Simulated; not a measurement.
```xyz
7
charge 0, multiplicity 1
B    -1.0207    0.1589   -0.8262
Ge    0.5258    0.5425    0.4987
F    -0.0269   -0.9773   -0.7553
H    -2.0577   -0.1213   -0.3055
H    -0.9454    0.7550   -1.8577
H     0.6781   -0.2334    1.8295
H     1.9764    0.7890    0.0179
```

What structure does this define?

It has 7 atoms: 1 boron, 1 fluorine, 1 germanium and 4 hydrogen (BFGeH4). The point group is Cs.

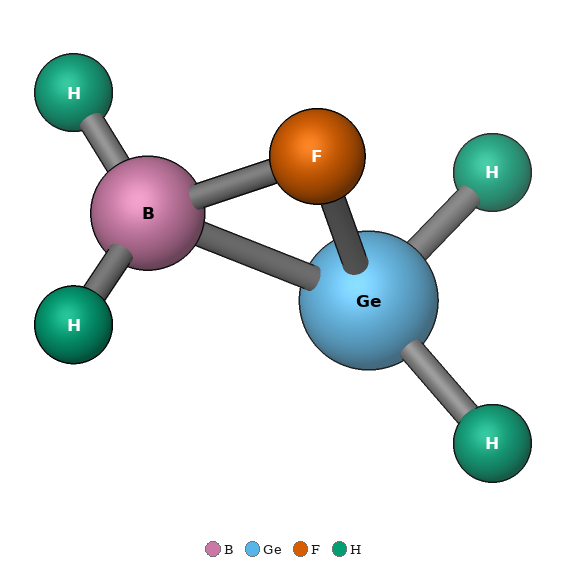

Figure made from data computed with an electronic-structure code.

The PBE0-D4/def2-TZVPP run behind this (7 atoms in its input) took 1.8 s of wall time on 2 threads of Arm Neoverse V2. The host was shared with other jobs. The program was a development build.
